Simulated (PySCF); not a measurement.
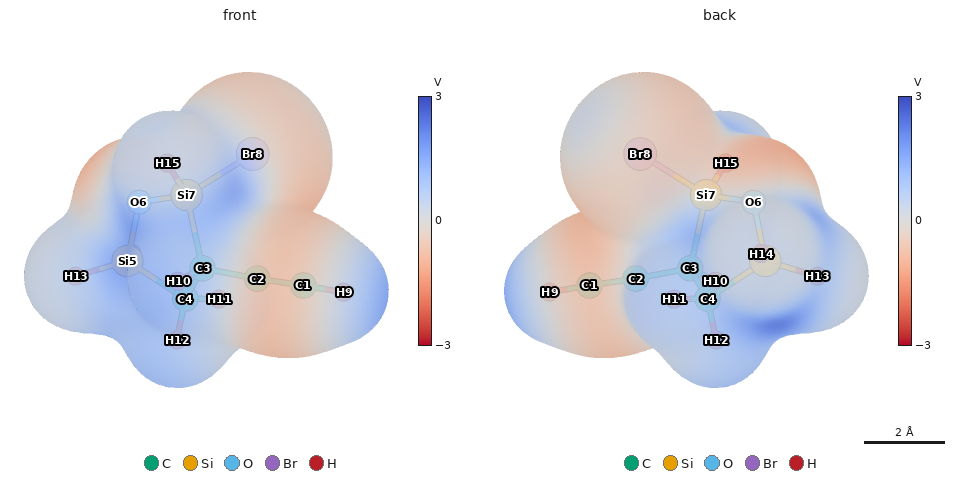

Figure. C$_{4}$H$_{7}$BrOSi$_{2}$. The molecular electrostatic potential painted on the density surface at 0.002 e/bohr³, seen from the front and from behind; the colour scale runs from red (negative) to blue (positive).

Geometry: GFN2-xTB.

These are results of B3LYP/def2-SVPD, SCF density, gas phase (PySCF 2.14.0), not measurements.

Input

```
{"job": {"kind": "uv", "xc": "B3LYP", "basis": "def2-SVPD", "nstates": 8, "ntriplets": 3}, "charge": 0, "multiplicity": 1}
C      2.759628    -1.369599    -0.271626
C      1.698693    -0.922478     0.056892
C      0.419283    -0.338009     0.375785
C     -0.719203    -0.952612    -0.471078
Si    -2.130342     0.329123    -0.579406
O     -1.245189     1.687312    -0.273193
Si     0.327470     1.556087     0.102007
Br     1.499520     2.189341    -1.646296
H      3.687764    -1.776678    -0.539659
H      0.211642    -0.524795     1.436823
H     -0.333152    -1.151958    -1.475654
H     -1.016321    -1.918330    -0.060879
H     -3.089570     0.255314     0.515089
H     -2.675110     0.511688    -1.914215
H      0.600474     2.433583     1.217841
```

Run with:

```sh
OMP_NUM_THREADS=1 python probes_run.py task.json out
```

Question: Describe the electrostatic potential map.

Answer: The most negative region (about −1.0 V) lies over O6, the most positive (about +2.0 V) over Si5. Br8 shows a σ-hole: about +0.3 V at the tip opposite its bond, against about −0.5 V on its flanks. O6 is a likely acceptor of a hydrogen bond.

Question: What dipole moment does the calculation give?

Answer: Its dipole moment is 2.27 D.

The TDDFT B3LYP/def2-SVPD run behind this (15 atoms in its input) took 2.2 min on one thread of Arm Neoverse N1, with a peak memory of 0.98 GiB. The host was shared, so the time is rough.
